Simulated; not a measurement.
# Nb(100) with 4 layers of random Nb-Zn, 2x2: scattering by chemical disorder

Wanted: resistance against the alloy's length, first Nb(100) with 4 layers of random Nb-Zn, 2x2.

Program: an electronic-structure code. Level of theory: plane-wave DFT, PBE, PAW files; ballistic transport by layer matching (Landauer), zero bias; PAW set soft_1. Results are calculated unless marked as measured.

## Step 1: The starting structure

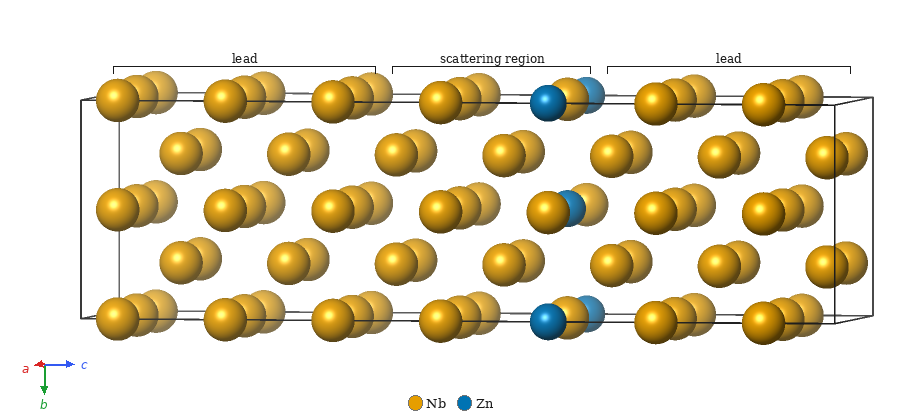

The cell as given, from the side, with the c axis across the page (niobium orange, zinc blue). Some periodic images of atoms are drawn too.

The cell holds 56 atoms: 54 Nb and 2 Zn. Cell: a = 6.613 Å, b = 6.613 Å, c = 23.144 Å, α = 90.0°, β = 90.0°, γ = 90.0°. It derives from Nb. Regions: lead, 40 atoms (40 Nb); scattering region, 16 atoms (14 Nb and 2 Zn). The structure is stacked along c, and the current runs across the ab planes.

## Step 2: With 4 alloy layers

In 4 layers a share of 0.125 of the sites is given to Zn at random. The layers about the cell's end stay perfect and serve as the lead. Energies from -0.05 to 0.05 eV in steps of 0.05 eV are too few for the program's thermal sum, so it prints no conductance; for a metal the transmission near the Fermi level serves, at a fraction of the cost.

The input, input.yaml:

```yaml
crystal:
  lattice:
    - [6.6126, 0.0, 0.0]
    - [0.0, 6.6126, 0.0]
    - [0.0, 0.0, 23.1441]
  atoms:
    - { symbol: Nb, position: [0.0, 0.0, 0.0357142857] }
    - { symbol: Nb, position: [0.0, 0.5, 0.0357142857] }
    - { symbol: Nb, position: [0.5, 0.0, 0.0357142857] }
    - { symbol: Nb, position: [0.5, 0.5, 0.0357142857] }
    - { symbol: Nb, position: [0.25, 0.25, 0.1071428571] }
    - { symbol: Nb, position: [0.25, 0.75, 0.1071428571] }
    - { symbol: Nb, position: [0.75, 0.25, 0.1071428571] }
    - { symbol: Nb, position: [0.75, 0.75, 0.1071428571] }
    - { symbol: Nb, position: [0.0, 0.0, 0.1785714286] }
    - { symbol: Nb, position: [0.0, 0.5, 0.1785714286] }
    - { symbol: Nb, position: [0.5, 0.0, 0.1785714286] }
    - { symbol: Nb, position: [0.5, 0.5, 0.1785714286] }
    - { symbol: Nb, position: [0.25, 0.25, 0.25] }
    - { symbol: Nb, position: [0.25, 0.75, 0.25] }
    - { symbol: Nb, position: [0.75, 0.25, 0.25] }
    - { symbol: Nb, position: [0.75, 0.75, 0.25] }
    - { symbol: Nb, position: [0.0, 0.0, 0.3214285714] }
    - { symbol: Nb, position: [0.0, 0.5, 0.3214285714] }
    - { symbol: Nb, position: [0.5, 0.0, 0.3214285714] }
    - { symbol: Nb, position: [0.5, 0.5, 0.3214285714] }
    - { symbol: Nb, position: [0.25, 0.25, 0.3928571429] }
    - { symbol: Nb, position: [0.25, 0.75, 0.3928571429] }
    - { symbol: Nb, position: [0.75, 0.25, 0.3928571429] }
    - { symbol: Nb, position: [0.75, 0.75, 0.3928571429] }
    - { symbol: Nb, position: [0.0, 0.0, 0.4642857143] }
    - { symbol: Nb, position: [0.0, 0.5, 0.4642857143] }
    - { symbol: Nb, position: [0.5, 0.0, 0.4642857143] }
    - { symbol: Nb, position: [0.5, 0.5, 0.4642857143] }
    - { symbol: Nb, position: [0.25, 0.25, 0.5357142857] }
    - { symbol: Nb, position: [0.25, 0.75, 0.5357142857] }
    - { symbol: Nb, position: [0.75, 0.25, 0.5357142857] }
    - { symbol: Nb, position: [0.75, 0.75, 0.5357142857] }
    - { symbol: Zn, position: [0.0, 0.0, 0.6071428571] }
    - { symbol: Nb, position: [0.0, 0.5, 0.6071428571] }
    - { symbol: Nb, position: [0.5, 0.0, 0.6071428571] }
    - { symbol: Zn, position: [0.5, 0.5, 0.6071428571] }
    - { symbol: Nb, position: [0.25, 0.25, 0.6785714286] }
    - { symbol: Nb, position: [0.25, 0.75, 0.6785714286] }
    - { symbol: Nb, position: [0.75, 0.25, 0.6785714286] }
    - { symbol: Nb, position: [0.75, 0.75, 0.6785714286] }
    - { symbol: Nb, position: [0.0, 0.0, 0.75] }
    - { symbol: Nb, position: [0.0, 0.5, 0.75] }
    - { symbol: Nb, position: [0.5, 0.0, 0.75] }
    - { symbol: Nb, position: [0.5, 0.5, 0.75] }
    - { symbol: Nb, position: [0.25, 0.25, 0.8214285714] }
    - { symbol: Nb, position: [0.25, 0.75, 0.8214285714] }
    - { symbol: Nb, position: [0.75, 0.25, 0.8214285714] }
    - { symbol: Nb, position: [0.75, 0.75, 0.8214285714] }
    - { symbol: Nb, position: [0.0, 0.0, 0.8928571429] }
    - { symbol: Nb, position: [0.0, 0.5, 0.8928571429] }
    - { symbol: Nb, position: [0.5, 0.0, 0.8928571429] }
    - { symbol: Nb, position: [0.5, 0.5, 0.8928571429] }
    - { symbol: Nb, position: [0.25, 0.25, 0.9642857143] }
    - { symbol: Nb, position: [0.25, 0.75, 0.9642857143] }
    - { symbol: Nb, position: [0.75, 0.25, 0.9642857143] }
    - { symbol: Nb, position: [0.75, 0.75, 0.9642857143] }
kpoints:
  mp_grid: { grid: [4, 4, 1] }
hamiltonian:
  xc: pbe
  pseudopotentials: { kind: paw, paw: { folder: soft_1 } }
scf:
  occupations: { method: fermi_dirac, width: 0.1 }
output:
  transmission: { leads: [[0, 4]], kmesh: [8, 8], e_range: [-0.05, 0.05], de: 0.05 }
  write_potential: true
  write_density: true
  volumetric_format: npy
```

Started as:

```bash
$ dft run input.yaml --threads 4 --pin off --max-ram 15360MiB --backend cpu --events-out ev --progress --plain --runs-dir out
```

Numbers of over 12 decimals in the logs are rounded to 6 here.

The log of the run:

```text
Engine: dft, aarch64-unknown-linux-gnu
Pseudopotentials: kind: paw
Pseudopotential: Nb, paw, valence charge 13, recommended cutoff 420 eV (normal), soft_1/Nb.paw
Pseudopotential: Zn, paw, valence charge 12, recommended cutoff 420 eV (normal), soft_1/Zn.paw
Functional definition: PBE
  parameter kappa = 0.804
  parameter beta = 0.066725
  exchange = pbe_x(kappa = kappa, mu = beta*pi^2/3)
  correlation = pbe_c(beta = beta)
Crystal: 56 atoms, lattice volume = 1012.010 Å³
Basis set: ecut = 420 eV, 19757 PW (Γ)
Bands: 436, of which v1, the nominal top of the filled ones, is band 363 counted from 1 (362 counted from 0)
Symmetry: 32 space group operations
Space group: P4/mmm (ITA 123), of the structure as read, at distance tolerance 1.0e-4 Å
k-points: 6 of 16
Non-local potential: Nb, projectors of the file, l = 0: 3, l = 1: 2, l = 2: 2, l = 3: 1
Non-local potential: Zn, projectors of the file, l = 0: 2, l = 1: 2, l = 2: 3, l = 3: 1
PAW form: soft (Blöchl's): semilocal exchange-correlation on the pseudo side does not see the compensation charge
PAW one-centre angular grid: Nb, 590 points (default); XC on 64 Gauss nodes
PAW one-centre angular grid: Zn, 590 points (default); XC on 64 Gauss nodes
Initial density: superposition of atomic densities (chi_scale 0.1, normalization cell, long waves kept (reshape's long-wave potential 0.18 eV rms))
Initial wavefunctions: pseudopotential atomic-orbital guess
Functional: x = pbe(κ = 0.804, μ = 0.219515), c = pbe(β = 0.066725)
SCF iter   1: F=—  HF=-252494.950563 eV  |F-HF|=—  |Δ(HF+E_count)|=         —  Δρ=8.59e-2  dr2=7.34e2  ethr=3.10e-3  ⟨swp⟩=6.8  Hψ=11197  notcnv=0  defer=9
preconditioner: auto → Kerker (q_TF=auto, 2.581 Å⁻¹)  [metal: Δε(μ)=0.004 eV  Ē_g=3.953 eV  σ=0.100 eV  W_gap=0.01  n_scr=294 (ndim 8)  ℏωp=20.0 eV  f_vac=0.000  D(μ)=60.91/eV (n_scr^D=636)]
SCF iter   2: F=—  HF=-252473.058021 eV  |F-HF|=—  |Δ(HF+E_count)|=    2.19e1  Δρ=4.80e-2  dr2=2.10e2  ethr=3.10e-3  ⟨swp⟩=3.0  Hψ=5263  notcnv=0  defer=31
SCF iter   3: F=—  HF=-252464.780188 eV  |F-HF|=—  |Δ(HF+E_count)|=    8.28e0  Δρ=1.96e-2  dr2=3.86e0  ethr=3.10e-3  ⟨swp⟩=4.5  Hψ=5835  notcnv=0  defer=12
SCF iter   4: F=—  HF=-252464.011135 eV  |F-HF|=—  |Δ(HF+E_count)|=   7.69e-1  Δρ=6.08e-3  dr2=7.38e-1  ethr=5.32e-4  ⟨swp⟩=2.3  Hψ=3918  notcnv=0  defer=12
SCF iter   5: F=—  HF=-252463.951508 eV  |F-HF|=—  |Δ(HF+E_count)|=   5.96e-2  Δρ=1.72e-3  dr2=2.29e-1  ethr=1.02e-4  ⟨swp⟩=2.5  Hψ=4048  notcnv=0  defer=5
SCF iter   6: F=—  HF=-252463.946998 eV  |F-HF|=—  |Δ(HF+E_count)|=   4.51e-3  Δρ=7.34e-4  dr2=2.76e-2  ethr=3.15e-5  ⟨swp⟩=1.8  Hψ=2745  notcnv=0  defer=5
SCF iter   7: F=—  HF=-252463.946273 eV  |F-HF|=—  |Δ(HF+E_count)|=   7.24e-4  Δρ=1.21e-4  dr2=1.35e-4  ethr=3.80e-6  ⟨swp⟩=2.0  Hψ=3100  notcnv=0  defer=5
SCF iter   8: F=—  HF=-252463.946276 eV  |F-HF|=—  |Δ(HF+E_count)|=   2.28e-6  Δρ=2.39e-5  dr2=5.01e-6  ethr=1.86e-8  ⟨swp⟩=2.0  Hψ=3628  notcnv=0  defer=5
SCF iter   9: F=—  HF=-252463.945612 eV  |F-HF|=—  |Δ(HF+E_count)|=   6.64e-4  Δρ=1.55e-5  dr2=3.06e-6  ethr=6.90e-10  ⟨swp⟩=2.0  Hψ=3615  notcnv=0  defer=5
SCF iter  10: F=-252463.945611 eV  HF=-252463.945611 eV  |F-HF|=6.71e-8  |Δ(HF+E_count)|=   4.22e-7  Δρ=1.59e-6  dr2=7.63e-8  ethr=1.38e-11  ⟨swp⟩=7.3  Hψ=9470  notcnv=0
SCF 1 converged in 10 iterations: F = -252463.945611 eV  dr2 = 7.63e-8
  greatest PAW one-centre occupation: 0.998 electrons in one spin orbital (limit 2), on the Nb atom at site 43 (counted from 0), in its partial waves of l = 0
transmission: 63 of 630 steps passed
transmission: 126 of 630 steps passed
[...]
transmission: 630 of 630 steps passed
SCF converged after 10 iterations
Free energy (F): -252463.945611 eV
Harris-Foulkes:  -252463.945611 eV  (|F-HF|=6.71e-8)
Internal energy: -252461.579507 eV  (E = F + TS)
E sigma→0 (E₀):  -252462.762559 eV
Entropy (-TS):   -2.366105 eV (-42.252 meV/atom)
Fermi energy:    17.436123 eV
--- Per-component energies (eV) ---
  E_band       = -3647.888944
  E_kinetic    = 20446.282789
  E_local      = -38766.260408  (includes V_loc(G=0)·N_el)
  E_nonlocal   = 6756.128858
  E_hartree    = 13023.929801
  E_xc         = -9108.863882
  E_vxc        = -10940.975799  (∫ρ·V_xc dr)
  E_paw        = -170228.334168  (= ΣΔE_a)
  E_vpaw       = -7190.920537  (= ΣTr[D̂ρ^β])
  E_aug_tail   = 0.001525  (compensation charges beyond the density's cutoff)
  E_ewald      = -74584.464021
  E_smearing   = -2.366105  (= −TS)
  E_closure    = 0.000000  (closes the sum)
  Σ components = -252463.945611   (vs F -252463.945611, Δ=0.00e0)
--- Band table (eV; the first three rows and the last of 6) ---
  k-point 0: bands = [... 359 lower, 17.7581, 17.7581, 17.7808, 17.7808, 17.8392, 17.9577, 17.9606, 17.9606, ... 69 higher]
  k-point 1: bands = [... 359 lower, 17.6045, 17.6158, 17.6225, 17.6733, 17.6741, 17.7220, 17.8216, 17.9073, ... 69 higher]
  k-point 2: bands = [... 359 lower, 17.3476, 17.3624, 17.3624, 17.3813, 17.3813, 17.4599, 17.4599, 17.5614, ... 69 higher]
  k-point 5: bands = [... 359 lower, 16.7722, 16.8172, 16.8172, 16.8277, 16.8277, 16.9293, 16.9293, 16.9522, ... 69 higher]
--- Transmission ---
  basis      : 385 plane waves across, 42 finite elements along
  points     : 15, standing for a mesh of 8 x 8
  energies   : 3 from -0.050000 to 0.050000 eV about the Fermi level, 0.050000 eV apart; the leads are filled to 0.000000 eV, and channels, transmission and decay are at 0.000000 eV
  crystal 0  : Nb4, at the sites [0, 4], period 1.6532 Å, over 21.49 Å; its Hamiltonian steps by up to 7.3 meV
    offset         : up to 0.0000 Å between an atom of the period and one for which it stands
    channels       : 1.085938e1 a spin
    conductance    : none, the energies end too early or step too widely for 300 K: set another output.transmission.e_range or a lower de, or, where they end at an eighth of basis.ecutwfc, a higher one
  junction   : crystal 0 to crystal 0, 2.61 to 24.10 Å
    transmission   : 5.524576e0 a spin
    conductance    : none, the energies end too early or step too widely for 300 K: set another output.transmission.e_range or a lower de, or, where they end at an eighth of basis.ecutwfc, a higher one
```

The job ended after 8.6 min (4 threads of Arm Neoverse V1, shared host; peak memory 8.2 GiB).

Numbers from this step:

| Item | Value |
| --- | --- |
| free energy | -252463.9456 eV |
| energy at zero smearing | -252462.7626 eV |
| Fermi energy | 17.44 eV |
| cell area | 43.73 Å² |
| transmission per spin nearest the Fermi level | 5.525 |
| open channels per spin nearest the Fermi level | 10.86 |
| step of the lead's potential | 7.3 meV |

Per spin. Table of transmission, zone mean by energy, zero at the Fermi level:

| energy (eV) | transmission, zone mean |
| --- | --- |
| -0.0500 | 5.69 |
| 0.0000 | 5.52 |
| 0.0500 | 5.29 |

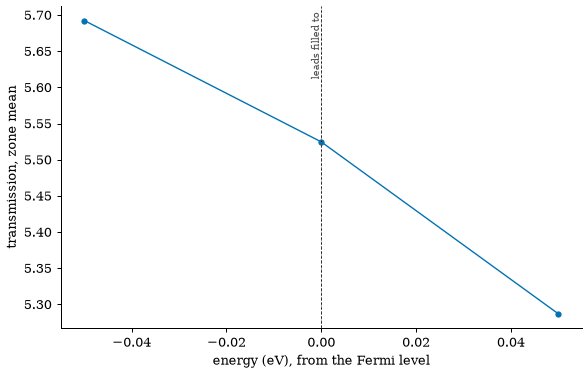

Transmission, zone mean against energy.

Per spin. The open channels, zone mean, lead by energy, zero at the Fermi level:

| energy (eV) | open channels, zone mean, lead |
| --- | --- |
| -0.0500 | 11.5 |
| 0.0000 | 10.9 |
| 0.0500 | 10.2 |

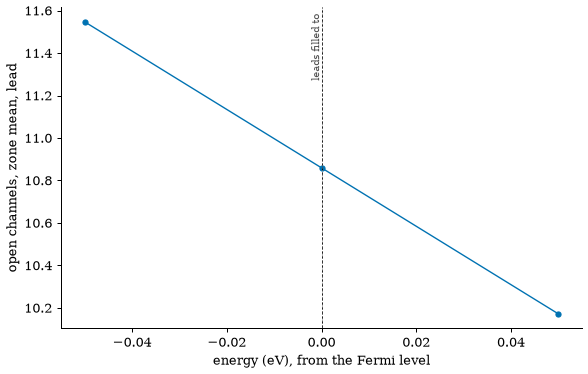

Open channels, zone mean, lead against energy.

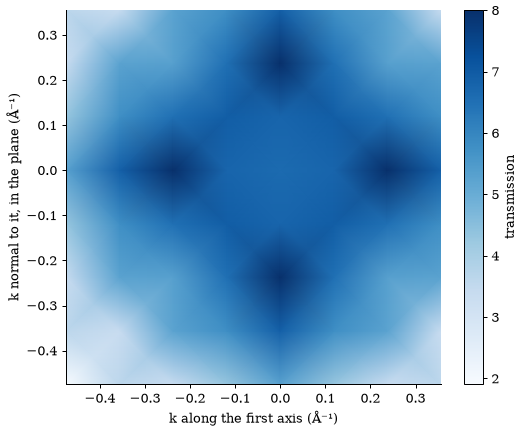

Transmission over k1 and k2. At 0.0000 eV from the Fermi level.

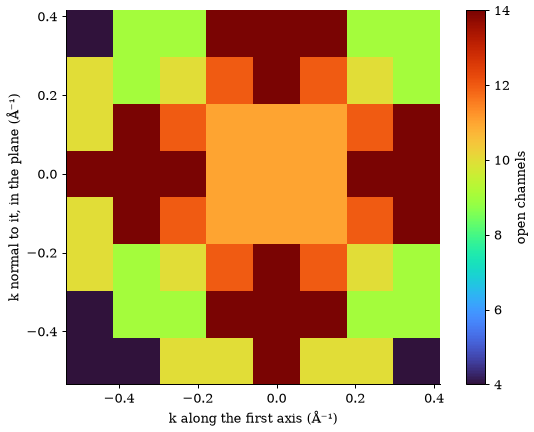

Open channels over k1 and k2. At 0.0000 eV from the Fermi level.

Over the solved energies the transmission per spin lies between 5.29 and 5.69, out of 10.9 channels of the lead on average (up to 11.5).

(Continued in part 2 of 2.)

[Logs are printed without paths, hosts, clocks, repeated set-up lines and the standing remarks that a program may print on its own settings, such as how far it seeks lower states.]

[Hosts, paths, dates, database ids (printed as entryN), source tags and the programs' standing remarks are cut or masked in the printed files.]
